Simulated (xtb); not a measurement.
# Frequency calculation of C$_{2}$HAlCl$_{2}$

C$_{2}$HAlCl$_{2}$, SMILES C#[C][Al]([Cl])[Cl], computed with GFN2-xTB (xtb 6.7.1).

The geometry was optimised with GFN2-xTB.

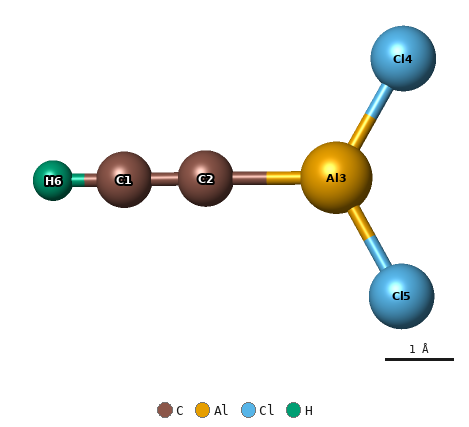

The structure (ball-and-stick view, seen on its broad side; atoms are numbered from 1 in the order of the input). Sticks mark near contacts. Bond lengths as drawn: Al–C 1.94 Å, Al–Cl 2.03 Å, C–C 1.21 Å and C–H 1.05 Å.

Input (geom.xyz):
```
6
start
C      1.383553    -0.064242     1.338550
C      0.515438    -0.033113     0.498061
Al    -0.875576     0.037354    -0.848919
Cl    -2.210968    -1.482150    -0.969330
Cl    -0.951868     1.636038    -2.091859
H      2.139421    -0.093877     2.073477
```

File detailed.inp:
```
$hess
   step=0.005
$end
```

Run on 1 thread of Intel Xeon @ 2.50GHz (Skylake/Cascade Lake), 189 GiB of memory available, shared host.

Launch command:
```bash
xtb geom.xyz -I detailed.inp --uhf 0 --hess --gfn2 | tee xtb.out
```

Log:
```
* xtb version 6.7.1
   ID    Z sym.   atoms
    1    6 C      1, 2
    2   13 Al     3
    3   17 Cl     4, 5
    4    1 H      6

           -------------------------------------------------
          |                Calculation Setup                |
           -------------------------------------------------

          program call               : xtb geom.xyz -I detailed.inp --uhf 0 --hess --gfn2
          coordinate file            : geom.xyz
          omp threads                :                     1

           -------------------------------------------------
          |                 G F N 2 - x T B                 |
           -------------------------------------------------

      * Hamiltonian:
        H0-scaling (s, p, d)           1.850000    2.230000    2.230000
        zeta-weighting                 0.500000
      * Dispersion:
        s8                             2.700000
        a1                             0.520000
        a2                             5.000000
        s9                             5.000000
      * Repulsion:
        kExp                           1.500000    1.000000
        rExp                           1.000000
      * Coulomb:
        alpha                          2.000000
        third order                    shell-resolved
        anisotropic                    true
        a3                             3.000000
        a5                             4.000000
        cn-shift                       1.200000
        cn-exp                         4.000000
        max-rad                        5.000000

          ...................................................
          :                      SETUP                      :
          :.................................................:
          :  # basis functions                  39          :
          :  # atomic orbitals                  36          :
          :  # shells                           14          :
          :  # electrons                        26          :
          :  max. iterations                   250          :
          :  Hamiltonian                  GFN2-xTB          :
          :  restarted?                      false          :
          :  GBSA solvation                  false          :
          :  PC potential                    false          :
          :  electronic temp.          300.0000000     K    :
          :  accuracy                    1.0000000          :
          :  -> integral cutoff          0.2500000E+02      :
          :  -> integral neglect         0.1000000E-07      :
          :  -> SCF convergence          0.1000000E-05 Eh   :
          :  -> wf. convergence          0.1000000E-03 e    :
          :  Broyden damping             0.4000000          :
          :  net charge                          0          :
          :  unpaired electrons                  0          :
          ...................................................

 iter      E             dE          RMSdq      gap      omega  full diag
   1    -15.1348903 -0.151349E+02  0.191E+01    4.85       0.0  T
   2    -15.1578526 -0.229623E-01  0.101E+01    4.99       1.0  T
   3    -15.0031850  0.154668E+00  0.654E+00    4.12       1.0  T
   4    -15.1713859 -0.168201E+00  0.189E+00    4.72       1.0  T
   5    -15.1854231 -0.140372E-01  0.831E-01    4.74       1.0  T
   6    -15.1861915 -0.768410E-03  0.486E-01    4.75       1.0  T
   7    -15.1862521 -0.605439E-04  0.170E-01    4.77       1.0  T
   8    -15.1862467  0.535762E-05  0.681E-02    4.81       1.0  T
   9    -15.1862502 -0.347658E-05  0.639E-02    4.76       1.0  T
  10    -15.1862665 -0.163138E-04  0.342E-02    4.80       1.2  T
  11    -15.1862705 -0.394463E-05  0.115E-02    4.78       3.5  T
  12    -15.1862708 -0.359868E-06  0.315E-03    4.79      13.0  T
  13    -15.1862709 -0.532862E-07  0.987E-04    4.79      41.4  T
  14    -15.1862709 -0.382747E-08  0.297E-04    4.79     137.5  T

   *** convergence criteria satisfied after 14 iterations ***

         #    Occupation            Energy/Eh            Energy/eV
      -------------------------------------------------------------
         1        2.0000           -1.0551654             -28.7125
       ...           ...                  ...                  ...
         7        2.0000           -0.4563066             -12.4167
         8        2.0000           -0.4539715             -12.3532
         9        2.0000           -0.4517930             -12.2939
        10        2.0000           -0.4431226             -12.0580
        11        2.0000           -0.4303682             -11.7109
        12        2.0000           -0.4293312             -11.6827
        13        2.0000           -0.4271022             -11.6220 (HOMO)
        14                         -0.2511834              -6.8350 (LUMO)
        15                         -0.2235776              -6.0839
        16                         -0.2037394              -5.5440
        17                         -0.1387070              -3.7744
        18                         -0.0740261              -2.0144
       ...                                ...                  ...
        36                          1.2699780              34.5579
      -------------------------------------------------------------
                  HL-Gap            0.1759187 Eh            4.7870 eV
             Fermi-level           -0.3391428 Eh           -9.2285 eV

 SCC (total)                   0 d,  0 h,  0 min,  0.017 sec
 SCC setup                      ...        0 min,  0.000 sec (  0.739%)
 Dispersion                     ...        0 min,  0.000 sec (  0.245%)
 classical contributions        ...        0 min,  0.000 sec (  0.103%)
 integral evaluation            ...        0 min,  0.002 sec ( 12.638%)
 iterations                     ...        0 min,  0.010 sec ( 58.974%)
 molecular gradient             ...        0 min,  0.005 sec ( 25.923%)
 printout                       ...        0 min,  0.000 sec (  1.098%)

         :::::::::::::::::::::::::::::::::::::::::::::::::::::
         ::                     SUMMARY                     ::
         :::::::::::::::::::::::::::::::::::::::::::::::::::::
         :: total energy             -15.021110640247 Eh    ::
         :: gradient norm              0.000204527081 Eh/a0 ::
         :: HOMO-LUMO gap              4.786992538151 eV    ::
         ::.................................................::
         :: SCC energy               -15.186267236575 Eh    ::
         :: -> isotropic ES            0.037730096714 Eh    ::
         :: -> anisotropic ES          0.000684829638 Eh    ::
         :: -> anisotropic XC          0.002617095640 Eh    ::
         :: -> dispersion             -0.004283784015 Eh    ::
         :: repulsion energy           0.165156596328 Eh    ::
         :: add. restraining           0.000000000000 Eh    ::
         :: total charge              -0.000000000000 e     ::
         :::::::::::::::::::::::::::::::::::::::::::::::::::::

           -------------------------------------------------
          |                Numerical Hessian                |
           -------------------------------------------------
step length          :   0.00500
SCC accuracy         :   0.30000
Hessian scale factor :   1.00000
frozen atoms in %    :   0.00000    0
RMS gradient         :   0.00020
estimated CPU  time      0.01 min

writing file <hessian>.

 projected vibrational frequencies (cm⁻¹)
eigval :       -0.00    -0.00     0.00     0.00     0.00     0.00
eigval :       70.86   117.86   126.09   249.25   270.71   397.39
eigval :      628.68   629.36   683.12   685.40  2143.59  3327.39
           -------------------------------------------------
          |                Property Printout                |
           -------------------------------------------------

    * Orbital Energies and Occupations

         #    Occupation            Energy/Eh            Energy/eV
      -------------------------------------------------------------
         1        2.0000           -1.0551658             -28.7125
         2        2.0000           -1.0542538             -28.6877
         3        2.0000           -0.6124745             -16.6663
         4        2.0000           -0.5399114             -14.6917
         5        2.0000           -0.5119407             -13.9306
         6        2.0000           -0.4598861             -12.5141
         7        2.0000           -0.4563069             -12.4167
         8        2.0000           -0.4539717             -12.3532
         9        2.0000           -0.4517933             -12.2939
        10        2.0000           -0.4431231             -12.0580
        11        2.0000           -0.4303678             -11.7109
        12        2.0000           -0.4293305             -11.6827
        13        2.0000           -0.4271019             -11.6220 (HOMO)
        14                         -0.2511826              -6.8350 (LUMO)
        15                         -0.2235771              -6.0838
        16                         -0.2037390              -5.5440
        17                         -0.1387069              -3.7744
        18                         -0.0740266              -2.0144
        19                         -0.0317884              -0.8650
        20                         -0.0213320              -0.5805
        21                         -0.0148892              -0.4052
        22                          0.0090614               0.2466
        23                          0.0117604               0.3200
        24                          0.0144969               0.3945
       ...                                ...                  ...
        36                          1.2699783              34.5579
      -------------------------------------------------------------
                  HL-Gap            0.1759193 Eh            4.7870 eV
             Fermi-level           -0.3391423 Eh           -9.2285 eV

     #   Z          covCN         q      C6AA      α(0)
     1   6 C        1.911    -0.056    32.630     9.225
     2   6 C        1.823    -0.104    34.064     9.430
     3  13 Al       2.383     0.342   101.553    21.105
     4  17 Cl       0.769    -0.131   103.074    15.530
     5  17 Cl       0.769    -0.132   103.099    15.532
     6   1 H        0.928     0.081     1.964     2.192

 Mol. C6AA /au·bohr⁶  :       1844.912689
 Mol. C8AA /au·bohr⁸  :      86161.735739
 Mol. α(0) /au        :         73.014558

Wiberg/Mayer (AO) data.
largest (>0.10) Wiberg bond orders for each atom

 ---------------------------------------------------------------------------
     #   Z sym  total        # sym  WBO       # sym  WBO       # sym  WBO
 ---------------------------------------------------------------------------
     1   6 C    3.971 --     2 C    2.836     6 H    0.961     3 Al   0.150
     2   6 C    3.920 --     1 C    2.836     3 Al   0.963
     3  13 Al   3.856 --     4 Cl   1.362     5 Cl   1.361     2 C    0.963
                             1 C    0.150
     4  17 Cl   1.491 --     3 Al   1.362
     5  17 Cl   1.490 --     3 Al   1.361
     6   1 H    0.989 --     1 C    0.961
 ---------------------------------------------------------------------------

Topologies differ in total number of bonds
Writing topology from bond orders to xtbtopo.mol

molecular dipole:
                 x           y           z       tot (Debye)
 q only:        0.299      -0.017       0.291
   full:        0.260      -0.013       0.254       0.925
molecular quadrupole (traceless):
                xx          xy          yy          xz          yz          zz
 q only:        0.622      -1.313      -1.408      -0.320       1.302       0.786
  q+dip:        1.782      -0.625      -3.335       4.156       0.294       1.553
   full:        0.977      -1.950      -2.185      -0.341       1.941       1.208

           -------------------------------------------------
          |               Frequency Printout                |
           -------------------------------------------------
 projected vibrational frequencies (cm⁻¹)
Molecule has the following symmetry elements: (C2) 2*(sigma)
It seems to be the C2v point group
eigval :       -0.00    -0.00     0.00     0.00     0.00     0.00
eigval :       70.86   117.86   126.09   249.25   270.71   397.39
eigval :      628.68   629.36   683.12   685.40  2143.59  3327.39
 reduced masses (amu)
   1: 28.88   2: 33.02   3: 28.24   4: 30.66   5: 31.12   6: 12.68   7: 21.50   8: 30.00
   9: 18.00  10: 14.20  11: 20.49  12: 27.50  13: 24.89  14: 26.63  15:  4.34  16:  3.08
  17: 11.05  18:  2.46
 IR intensities (km·mol⁻¹)
   1:  0.01   2:  0.02   3:  0.01   4:  0.04   5:  0.03   6:  0.10   7:  0.64   8:  6.81
   9:  0.52  10: 43.41  11: 17.48  12:  0.56  13:114.66  14:106.42  15: 70.27  16: 21.01
  17: 33.49  18:  1.00
 Raman intensities (Ä⁴*amu⁻¹)
   1:  0.00   2:  0.00   3:  0.00   4:  0.00   5:  0.00   6:  0.00   7:  0.00   8:  0.00
   9:  0.00  10:  0.00  11:  0.00  12:  0.00  13:  0.00  14:  0.00  15:  0.00  16:  0.00
  17:  0.00  18:  0.00
 output can be read by thermo (or use thermo option).
 writing <g98.out> molden fake output.
 recommended (thermochemical) frequency scaling factor: 1.0
           -------------------------------------------------
          |             Thermodynamic Functions             |
           -------------------------------------------------

c2v symmetry found (for desy threshold:  0.10E+00) used in thermo

          ...................................................
          :                      SETUP                      :
          :.................................................:
          :  # frequencies                          12      :
          :  # imaginary freq.                       0      :
          :  linear?                             false      :
          :  only rotor calc.                    false      :
          :  symmetry                              c2v      :
          :  rotational number                       2      :
          :  scaling factor                  1.0000000      :
          :  rotor cutoff                   50.0000000 cm⁻¹ :
          :  imag. cutoff                  -20.0000000 cm⁻¹ :
          :.................................................:

    mode    ω/cm⁻¹     T·S(HO)/kcal·mol⁻¹    T·S(FR)/kcal·mol⁻¹   T·S(vib)
   ------------------------------------------------------------------------
       1     70.86    -1.23118 ( 80.13%)    -0.95305 ( 19.87%)    -1.17592
       2    117.86    -0.93477 ( 96.86%)    -0.80241 (  3.14%)    -0.93062
       3    126.09    -0.89590 ( 97.59%)    -0.78241 (  2.41%)    -0.89316
       4    249.25    -0.51754 ( 99.84%)    -0.58059 (  0.16%)    -0.51764
       5    270.71    -0.47455 ( 99.88%)    -0.55613 (  0.12%)    -0.47465
   ------------------------------------------------------------------------

   temp. (K)  partition function   enthalpy   heat capacity  entropy
                                   cal/mol     cal/K/mol   cal/K/mol   J/K/mol
 298.15  VIB   47.7                 2487.696     14.217     15.818
         ROT  0.196E+06              888.752      2.981     27.197
         INT  0.936E+07             3376.448     17.198     43.016
         TR   0.132E+28             1481.254      4.968     40.315
         TOT                        4857.7020    22.1660    83.3304   348.6544

       T/K    H(0)-H(T)+PV         H(T)/Eh          T*S/Eh         G(T)/Eh
   ------------------------------------------------------------------------
    298.15    0.774124E-02    0.289959E-01    0.395930E-01   -0.105971E-01
   ------------------------------------------------------------------------

         :::::::::::::::::::::::::::::::::::::::::::::::::::::
         ::                  THERMODYNAMIC                  ::
         :::::::::::::::::::::::::::::::::::::::::::::::::::::
         :: total free energy         -15.031707753995 Eh   ::
         ::.................................................::
         :: total energy              -15.021110640162 Eh   ::
         :: zero point energy           0.021254611908 Eh   ::
         :: G(RRHO) w/o ZPVE           -0.031851725740 Eh   ::
         :: G(RRHO) contrib.           -0.010597113833 Eh   ::
         :::::::::::::::::::::::::::::::::::::::::::::::::::::

           -------------------------------------------------
          | TOTAL ENERGY              -15.021110640162 Eh   |
          | TOTAL ENTHALPY            -14.992114787383 Eh   |
          | TOTAL FREE ENERGY         -15.031707753995 Eh   |
          | GRADIENT NORM               0.000204482634 Eh/α |
          | HOMO-LUMO GAP               4.787007520209 eV   |
           -------------------------------------------------

------------------------------------------------------------------------
------------------------------------------------------------------------
 total:
 *  cpu-time:     0 d,  0 h,  0 min,  0.474 sec
 * ratio c/w:     0.975 speedup
 SCF:
 *  cpu-time:     0 d,  0 h,  0 min,  0.017 sec
 * ratio c/w:     1.000 speedup
 analytical hessian:
 *  cpu-time:     0 d,  0 h,  0 min,  0.437 sec
 * ratio c/w:     0.974 speedup
```

File vibspectrum:
```
$vibrational spectrum
#  mode     symmetry     wave number   IR intensity    selection rules
#                         cm**(-1)      (km*mol⁻¹)        IR
     1                      -0.00         0.00000          -
     2                      -0.00         0.00000          -
     3                       0.00         0.00000          -
     4                       0.00         0.00000          -
     5                       0.00         0.00000          -
     6                       0.00         0.00000          -
     7        a             70.86         0.64440         YES
     8        a            117.86         6.80767         YES
     9        a            126.09         0.52343         YES
    10        a            249.25        43.40852         YES
    11        a            270.71        17.47649         YES
    12        a            397.39         0.55962         YES
    13        a            628.68       114.65673         YES
    14        a            629.36       106.42484         YES
    15        a            683.12        70.26509         YES
    16        a            685.40        21.01144         YES
    17        a           2143.59        33.49117         YES
    18        a           3327.39         0.99849         YES
$end
```

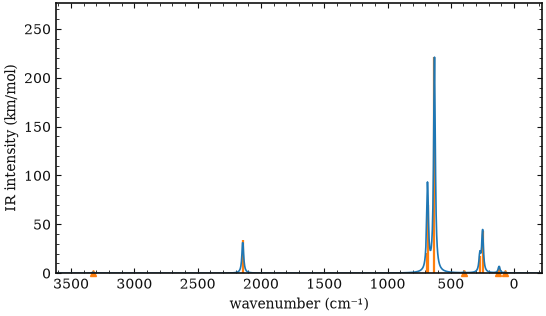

Harmonic infrared spectrum, unscaled: sticks (degenerate modes added up, dark ones marked on the axis) with a Lorentzian envelope of 16 cm⁻¹ full width, scaled to the tallest stick. 12 modes from 71 to 3327 cm⁻¹, none imaginary. The strongest line is at 629 cm⁻¹ (221 km/mol). All modes, in cm⁻¹ (km/mol): 71 (0.6), 118 (6.8), 126 (0.5), 249 (43), 271 (17.5), 397 (0.6), 629 (115), 629 (106), 683 (70), 685 (21), 2144 (33), 3327 (1.0).

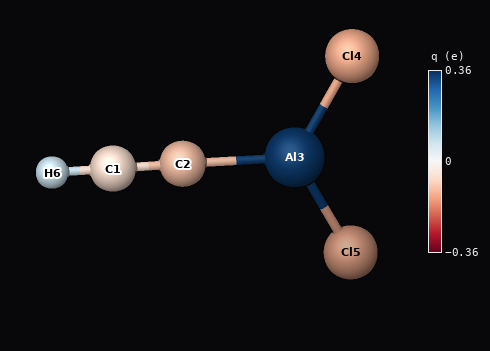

Mulliken charges, as the colour of each atom (ball-and-stick view, seen at a tilt; atoms are numbered from 1 in the order of the input). By element: C −0.10 to −0.06, Al +0.34, Cl −0.13 and H +0.08 e.

Key numbers:

- outcome: converged
- electrons treated: 26
- total energy: −15.021111 hartree
- dispersion energy: −0.004284 hartree
- basis functions: 39
- HOMO: −11.62 eV
- LUMO: −6.83 eV
- zero-point energy: 0.021255 hartree
- dipole moment: 0.92 D
- wavenumbers, lowest and highest: 71 and 3327 cm⁻¹
- wall time: 0.55 s
- peak memory: 0.072 GiB

Remarks:

Settings chosen away from the usual ones: method = gfn2-xtb; task = frequencies; x = {"hess_step": 0.005}; geo = {"prev": "A"}.
